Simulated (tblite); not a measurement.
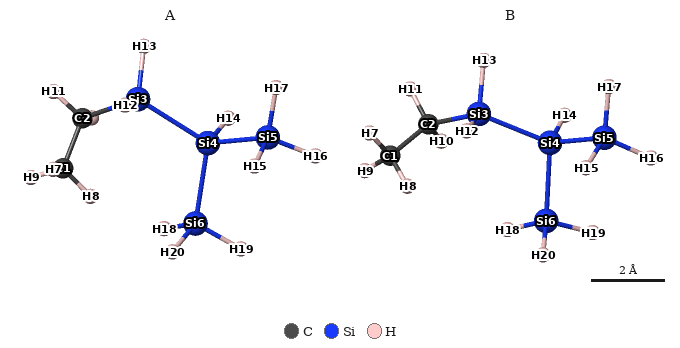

Two geometries of C$_{2}$H$_{14}$Si$_{4}$, drawn at one scale. One is the start of a relaxation, the other its converged end. Style: ball-and-stick. Shown at a tilt.

Theory: tblite 0.8.0, GFN2-xTB geometry optimisation, gas phase. 

Question: Which one is relaxed?

Answer: Structure A is the relaxed one. Over 156 geometry steps the energy falls by 62.5 kJ/mol. H7 moves most after the best rigid fit: 1.20 Å. By element the largest moves are H 1.20 Å, C 0.52 Å, Si 0.41 Å. Some distances before and after: Si3–Si4 2.213 → 2.334 Å, Si4–Si5 2.228 → 2.326 Å, C2–Si3 1.857 → 1.908 Å, C1–H7 1.118 → 1.088 Å. Bond angles that change, for instance: Si5–Si4–H14 113.0° → 105.9°, H16–Si5–H17 112.6° → 106.3°, Si4–Si6–H19 107.0° → 113.0°. Groups turn about C2–Si3 by about 40°. Cost: 2.6 s on 1 thread of Arm Neoverse N1, on a shared host.
